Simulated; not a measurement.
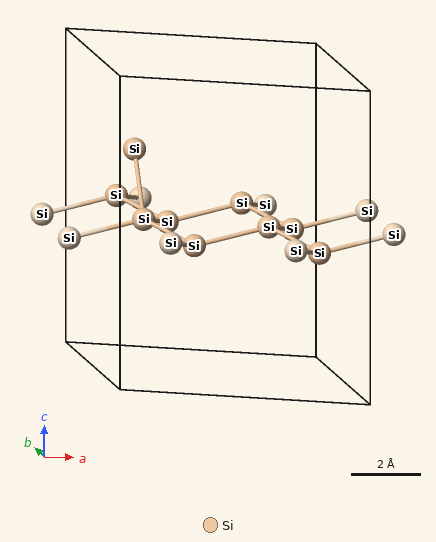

Figure 1. The structure as given in the input (ball-and-stick view of the cell of the calculation, with the vacuum cut short, seen slightly off an axis; neighbours outside the cell are drawn fainter). An atom can appear more than once, as a periodic image. Near neighbours in the periodic cell (some may lie outside the picture): Si has 4 Si at 2.25 to 2.27 Å; Si has 3 Si at 2.27 Å; Si has 1 Si at 2.25 Å.

**Geometry relaxation, with input and output: Si (part 1 of 3)**

- system: Si (slab, 9 atoms in the cell)
- method: DFT PBE+D3(BJ), scalar-relativistic, plane waves, PAW, PAW set soft_1, spin-polarised

The input holds or restrains some coordinates. Forces given for the steps count only the free coordinates.

Input:
```yaml
crystal:
  lattice:
    - [7.6950509539, 0.0, 0.0]
    - [-3.847525477, 6.6641096095, 0.0]
    - [0.0, 0.0, 15.9707979058]
  atoms:
    - { symbol: Si, position: [0.1666666667, 0.3333333333, 0.2799357886] }
    - { symbol: Si, position: [0.1666666667, 0.8333333333, 0.2799357886] }
    - { symbol: Si, position: [0.6666666667, 0.3333333333, 0.2799357886] }
    - { symbol: Si, position: [0.6666666667, 0.8333333333, 0.2799357886] }
    - { symbol: Si, position: [0.3333333333, 0.1666666667, 0.250457117] }
    - { symbol: Si, position: [0.3333333333, 0.6666666667, 0.250457117] }
    - { symbol: Si, position: [0.8333333333, 0.1666666667, 0.250457117] }
    - { symbol: Si, position: [0.8333333333, 0.6666666667, 0.250457117] }
    - { symbol: Si, position: [0.1666666667, 0.5, 0.3959672366], spin: 2.0 }
basis:
  ecutwfc: 420
kpoints:
  mp_grid: { grid: [6, 6, 1] }
hamiltonian:
  xc: pbe
  pseudopotentials: { kind: paw, paw: { folder: soft_1 } }
  dispersion: d3bj
scf:
  occupations: { method: gaussian, width: 0.1 }
output:
  forces: true
  eigenvalues: true
  populations: true
  write_density: true
  write_potential: true
  elf: true
  volumetric_format: npy
magnetization:
  spin_polarized: true
relax:
  adjacent_minimum: "off"
  f_tol: 0.025
  max_steps: 16
  constraints: [{ sites: [0, 1, 2, 3, 4, 5, 6, 7] }, { sites: [8], fix: xy }]
efield:
  axis: 3
  dipole_correction: true
  ramp_width: 0.04
```

Launched with:
```bash
dft run input.yaml --threads 1 --pin off --max-ram 3072MiB --backend cpu --events-out ev --progress --plain --runs-dir out
```

What the program printed:
```
Engine: dft, x86_64-unknown-linux-gnu
Pseudopotentials: kind: paw
Pseudopotential: Si, paw, valence charge 4, recommended cutoff 420 eV (normal), [file]
Functional definition: PBE
  parameter kappa = 0.804
  parameter beta = 0.06672455060314922
  exchange = pbe_x(kappa = kappa, mu = beta*pi^2/3)
  correlation = pbe_c(beta = beta)
Crystal: 9 atoms, lattice volume = 818.993 Å³
Basis set: ecut = 420 eV, 15995 PW (Γ), exchange–correlation on 108×108×216 points (8 copies of the dense FFT grid, shifted against one another)
Bands: 28, of which v1, the nominal top of the filled ones, is band 18 counted from 1 (17 counted from 0)
Symmetry: 1 space group operations
k-points: 20 of 36 (time reversal used)
Non-local potential: Si, projectors of the file, l = 0: 2, l = 1: 2, l = 2: 1
PAW form: soft (Blöchl's): semilocal exchange-correlation on the pseudo side does not see the compensation charge
PAW one-centre angular grid: Si, 110 points (default); XC on 64 Gauss nodes
Initial density: superposition of atomic densities (neutral atoms: chi_scale 0, normalization atom)
Starting moments: Σ|m| = 2 μB on 1 of 9 sites
Initial wavefunctions: pseudopotential atomic-orbital guess
Functional: x = pbe(κ = 0.804, μ = 0.2195149727645171), c = pbe(β = 0.06672455060314922)
SCF iter   1: F=—  HF=-5718.025386 eV  |F-HF|=—  |Δ(HF+E_count)|=         —  Δρ=1.17e-2 (↑1.17e-2 ↓1.16e-2)  dr2=4.83e0  dr2_m=1.97e-1  M=0.581 μB ∫|m|=0.805 μB  β_m=0.30  ethr=3.10e-3  p=-0.000 e·Å  D=-3.26e-8 V/Å  ΔV_dip=0.00 eV  dr2_dipole=2.05e-2  V_vac-E_F(+/−)=5.87/5.87 eV  ⟨swp⟩=14.5  Hψ=9652  notcnv=0
efield: sawtooth ramp at fractional position 0.8032 (placed from the atoms, in the widest stretch of the axis that holds none; the zero of the levels goes with the place), width 0.0400; the density the first Hamiltonian is built on has a dipole p = -0.000 e·Å; the dipole correction subtracts the counter field D = -3.26e-8 V/Å, which shifts the + side's vacuum level by +0.00 eV against the − side's; the planar-averaged density in the ramp window peaks in size at 5.8e-8 e/Å³
preconditioner: auto → LDOS  [metal: Δε(μ)=0.046 eV  Ē_g=7.369 eV  σ=0.100 eV  W_gap=0.24  n_scr=50 (ndim 8)  ℏωp=7.8 eV  f_vac=0.603  D(μ)=4.28/eV (n_scr^D=10)]
spin=Collinear: LDOS preconditioning applied to the charge; magnetization (m = ρ↑ − ρ↓) channel mixes plain (no charge-response kernel on spin).
SCF iter   2: F=—  HF=-5717.362533 eV  |F-HF|=—  |Δ(HF+E_count)|=   6.63e-1  Δρ=8.18e-3 (↑8.07e-3 ↓8.18e-3)  dr2=2.21e0  dr2_m=1.19e-1  M=0.442 μB ∫|m|=0.678 μB  β_m=0.30  ethr=3.10e-3  p=0.000 e·Å  D=6.82e-5 V/Å  ΔV_dip=-0.00 eV  dr2_dipole=6.74e-3  V_vac-E_F(+/−)=5.50/5.50 eV  ⟨swp⟩=3.4  Hψ=2280  notcnv=0  defer=95  κ⁻¹=1.0e0(r=1)
SCF iter   3: F=—  HF=-5716.812911 eV  |F-HF|=—  |Δ(HF+E_count)|=   5.50e-1  Δρ=3.46e-3 (↑3.25e-3 ↓3.46e-3)  dr2=1.03e-1  dr2_m=6.62e-2  M=0.354 μB ∫|m|=0.605 μB  β_m=0.30  ethr=3.10e-3  p=-0.005 e·Å  D=-1.11e-3 V/Å  ΔV_dip=0.02 eV  dr2_dipole=1.44e-4  V_vac-E_F(+/−)=4.78/4.76 eV  ⟨swp⟩=3.5  Hψ=2385  notcnv=0  defer=95  κ⁻¹=4.8e-3(r=2)
SCF iter   4: F=—  HF=-5716.895648 eV  |F-HF|=—  |Δ(HF+E_count)|=   8.27e-2  Δρ=2.48e-3 (↑2.38e-3 ↓2.48e-3)  dr2=2.01e-2  dr2_m=4.09e-2  M=0.289 μB ∫|m|=0.516 μB  β_m=0.30  ethr=2.87e-4  p=-0.012 e·Å  D=-2.63e-3 V/Å  ΔV_dip=0.04 eV  dr2_dipole=6.69e-6  V_vac-E_F(+/−)=4.75/4.70 eV  ⟨swp⟩=3.4  Hψ=2402  notcnv=0  defer=106  κ⁻¹=1.2e-3(r=3)
SCF iter   5: F=—  HF=-5716.940916 eV  |F-HF|=—  |Δ(HF+E_count)|=   4.53e-2  Δρ=1.89e-3 (↑1.87e-3 ↓1.89e-3)  dr2=4.67e-3  dr2_m=2.55e-2  M=0.237 μB ∫|m|=0.444 μB  β_m=0.30  ethr=5.59e-5  p=-0.015 e·Å  D=-3.42e-3 V/Å  ΔV_dip=0.05 eV  dr2_dipole=6.89e-6  V_vac-E_F(+/−)=4.69/4.64 eV  ⟨swp⟩=2.7  Hψ=1653  notcnv=0  defer=106  κ⁻¹=5.0e-4(r=4)
SCF iter   6: F=—  HF=-5716.970078 eV  |F-HF|=—  |Δ(HF+E_count)|=   2.92e-2  Δρ=1.49e-3 (↑1.49e-3 ↓1.46e-3)  dr2=6.07e-4  dr2_m=1.61e-2  M=0.195 μB ∫|m|=0.383 μB  β_m=0.30  ethr=1.30e-5  p=-0.019 e·Å  D=-4.25e-3 V/Å  ΔV_dip=0.07 eV  dr2_dipole=9.35e-7  V_vac-E_F(+/−)=4.67/4.60 eV  ⟨swp⟩=2.0  Hψ=1697  notcnv=0  defer=106  κ⁻¹=2.6e-5(r=5)
SCF iter   7: F=—  HF=-5716.987534 eV  |F-HF|=—  |Δ(HF+E_count)|=   1.75e-2  Δρ=1.19e-3 (↑1.19e-3 ↓1.16e-3)  dr2=1.13e-4  dr2_m=1.04e-2  M=0.160 μB ∫|m|=0.331 μB  β_m=0.45  ethr=1.69e-6  p=-0.021 e·Å  D=-4.65e-3 V/Å  ΔV_dip=0.07 eV  dr2_dipole=2.09e-7  V_vac-E_F(+/−)=4.67/4.60 eV  ⟨swp⟩=2.5  Hψ=1847  notcnv=0  defer=113
Mixer restart at iter 7: flushing history
spin-set hold released at iteration 7 (site moments contracting): the magnetisation degrees of freedom join the quasi-Newton model from the next iteration; the mixer history was flushed
SCF iter   8: F=—  HF=-5717.004046 eV  |F-HF|=—  |Δ(HF+E_count)|=   1.65e-2  Δρ=8.50e-4 (↑8.50e-4 ↓8.23e-4)  dr2=9.98e-5  dr2_m=5.25e-3  M=0.119 μB ∫|m|=0.263 μB  β_m=0.65  ethr=3.13e-7  p=-0.021 e·Å  D=-4.73e-3 V/Å  ΔV_dip=0.08 eV  dr2_dipole=3.04e-7  V_vac-E_F(+/−)=4.68/4.60 eV  ⟨swp⟩=3.2  Hψ=2429  notcnv=0  defer=113
density mixer auto → msr1: a metal under ldos (density of states about μ 0.53 of a free-electron gas's, 50 screened modes)
SCF iter   9: F=—  HF=-5717.022694 eV  |F-HF|=—  |Δ(HF+E_count)|=   1.86e-2  Δρ=1.47e-4 (↑1.47e-4 ↓1.45e-4)  dr2=2.76e-5  dr2_m=1.58e-4  M=0.015 μB ∫|m|=0.083 μB  β_m=0.82  ethr=2.77e-7  p=-0.023 e·Å  D=-5.07e-3 V/Å  ΔV_dip=0.08 eV  dr2_dipole=8.51e-8  V_vac-E_F(+/−)=4.69/4.61 eV  ⟨swp⟩=4.4  Hψ=3082  notcnv=0  defer=113
SCF iter  10: F=—  HF=-5717.023600 eV  |F-HF|=—  |Δ(HF+E_count)|=   9.05e-4  Δρ=7.26e-5 (↑7.26e-5 ↓6.91e-5)  dr2=4.84e-5  dr2_m=3.44e-5  M=0.008 μB ∫|m|=0.046 μB  β_m=0.85  ethr=4.34e-8  p=-0.023 e·Å  D=-5.14e-3 V/Å  ΔV_dip=0.08 eV  dr2_dipole=4.50e-7  V_vac-E_F(+/−)=4.69/4.61 eV  ⟨swp⟩=30.3  Hψ=17392  notcnv=0
SCF iter  11: F=—  HF=-5717.023793 eV  |F-HF|=—  |Δ(HF+E_count)|=   1.94e-4  Δρ=4.28e-5 (↑4.28e-5 ↓3.92e-5)  dr2=1.15e-5  dr2_m=1.20e-5  M=0.004 μB ∫|m|=0.029 μB  β_m=0.92  ethr=4.34e-8  p=-0.023 e·Å  D=-5.03e-3 V/Å  ΔV_dip=0.08 eV  dr2_dipole=1.05e-6  V_vac-E_F(+/−)=4.69/4.61 eV  ⟨swp⟩=15.9  Hψ=12266  notcnv=0
SCF iter  12: F=—  HF=-5717.023881 eV  |F-HF|=—  |Δ(HF+E_count)|=   8.72e-5  Δρ=2.07e-5 (↑1.84e-5 ↓2.07e-5)  dr2=8.72e-6  dr2_m=2.43e-6  M=0.001 μB ∫|m|=0.014 μB  β_m=0.88  ethr=3.19e-8  p=-0.024 e·Å  D=-5.21e-3 V/Å  ΔV_dip=0.08 eV  dr2_dipole=8.47e-7  V_vac-E_F(+/−)=4.69/4.61 eV  ⟨swp⟩=18.1  Hψ=13074  notcnv=0
SCF iter  13: F=—  HF=-5717.023898 eV  |F-HF|=—  |Δ(HF+E_count)|=   1.73e-5  Δρ=8.43e-6 (↑7.27e-6 ↓8.43e-6)  dr2=4.27e-7  dr2_m=4.31e-7  M=-0.001 μB ∫|m|=0.006 μB  β_m=0.94  ethr=2.42e-8  p=-0.023 e·Å  D=-5.13e-3 V/Å  ΔV_dip=0.08 eV  dr2_dipole=1.32e-9  V_vac-E_F(+/−)=4.69/4.61 eV  ⟨swp⟩=16.7  Hψ=11293  notcnv=0
SCF iter  14: F=—  HF=-5717.023900 eV  |F-HF|=—  |Δ(HF+E_count)|=   2.49e-6  Δρ=4.08e-6 (↑4.08e-6 ↓3.72e-6)  dr2=1.67e-7  dr2_m=1.04e-7  M=-0.001 μB ∫|m|=0.003 μB  β_m=0.97  ethr=1.19e-9  p=-0.023 e·Å  D=-5.13e-3 V/Å  ΔV_dip=0.08 eV  dr2_dipole=6.99e-10  V_vac-E_F(+/−)=4.69/4.61 eV  ⟨swp⟩=14.2  Hψ=10087  notcnv=0
SCF iter  15: F=—  HF=-5717.023901 eV  |F-HF|=—  |Δ(HF+E_count)|=   6.00e-7  Δρ=1.91e-6 (↑1.78e-6 ↓1.91e-6)  dr2=5.96e-8  dr2_m=2.25e-8  M=-0.000 μB ∫|m|=0.002 μB  β_m=0.98  ethr=4.63e-10  p=-0.023 e·Å  D=-5.13e-3 V/Å  ΔV_dip=0.08 eV  dr2_dipole=4.33e-9  V_vac-E_F(+/−)=4.69/4.61 eV  ⟨swp⟩=12.9  Hψ=8955  notcnv=0
SCF iter  16: F=—  HF=-5717.023901 eV  |F-HF|=—  |Δ(HF+E_count)|=   1.25e-7  Δρ=1.07e-6 (↑9.40e-7 ↓1.07e-6)  dr2=2.13e-8  dr2_m=6.40e-9  M=-0.000 μB ∫|m|=0.001 μB  β_m=0.96  ethr=1.66e-10  p=-0.023 e·Å  D=-5.12e-3 V/Å  ΔV_dip=0.08 eV  dr2_dipole=1.74e-9  V_vac-E_F(+/−)=4.69/4.61 eV  ⟨swp⟩=12.5  Hψ=8724  notcnv=0
SCF iter  17: F=-5717.023901 eV  HF=-5717.023901 eV  |F-HF|=4.83e-9  |Δ(HF+E_count)|=   3.50e-8  Δρ=5.63e-7 (↑5.63e-7 ↓5.09e-7)  dr2=3.49e-9  dr2_m=1.92e-9  M=-0.000 μB ∫|m|=0.000 μB  ethr=5.92e-11  p=-0.023 e·Å  D=-5.13e-3 V/Å  ΔV_dip=0.08 eV  dr2_dipole=4.70e-11  V_vac-E_F(+/−)=4.69/4.61 eV  ⟨swp⟩=10.2  Hψ=7206  notcnv=0
WARN: the starting moments were not kept: the SCF closed with an absolute magnetisation of 4.7e-4 μB, where they sum to 2 μB in size (1 site). That is at most 0.1 of that sum. Measured as dr2_m measures the in/out step, that magnetisation stands 6.3e-9 eV from none, at or under the dr2_threshold of 1.6e-5 eV: it is no larger than a step whose dr2_m would equal this threshold. The system may hold no moment; this SCF shows only that its start led to no more than that. To try another start: raise the starting moments (crystal.atoms[].spin, magnetization.per_species, magnetization.initial_magnetization, or on a non-collinear deck that types none of these the spinor_matrix: blocks that start its atoms; where the total moment is fixed, keep their sum and leave initial_magnetization as it is; typed ones take the place of any that the run laid by itself, positive ones on a crystal's lanthanoids without a Hubbard term where scf.initial_density.shell_occupations: [] is typed) or, if the notice of its spin-set hold's release reads "site moments contracting" or "site moments show no strong build", lengthen the hold (scf.mixing.spin_hold: { on: { confirm: 4 } }). Each may lead to a state that holds a moment. A second SCF, from the converged charge density, with the starting moments and any scf.initial_density.shell_occupations laid on it anew, would have followed, and was not run: the deck does not ask for one (magnetization.retry_lost_moments is false, the default). To let it run, set magnetization.retry_lost_moments: true and run the deck again, where that key's refused combinations let it; where memory then withholds it, that run's warning says so.
SCF 1 converged in 17 iterations: F = -5717.023901 eV  dr2 = 3.49e-9
  greatest PAW one-centre occupation: 0.733 electrons in one spin orbital (limit 2), on the Si atom at site 8 (counted from 0), in its partial waves of l = 0
relax step   1: F+E_penalty+E_count = -5717.02390126 eV  Δ(F+E_penalty+E_count) = +0.000e0 eV  max|allowed force component| = 5.613e-1 eV/Å  Δτ_max = 0.0000 Å  (17 SCF iters, dr2 threshold 1.56e-5 eV, accepted)
Initial density: handed on by an earlier stage of this run
Starting moments: Σ|m| = 2 μB on 1 of 9 sites; this step starts from the density that it was given
Initial wavefunctions: those handed on with the density
iter 1 solved again at ethr=2.69e-5 eV; its pass at ethr=3.10e-3 eV (dr2=9.70e-3 eV) is discarded
```

Time and hardware: the PBE+D3(BJ) relaxation behind this (9 atoms in its input) took 7.8 min on one thread of Intel Xeon 6975P-C (Granite Rapids), with a peak memory of 1.3 GiB. The host was shared, and the program was a development build.
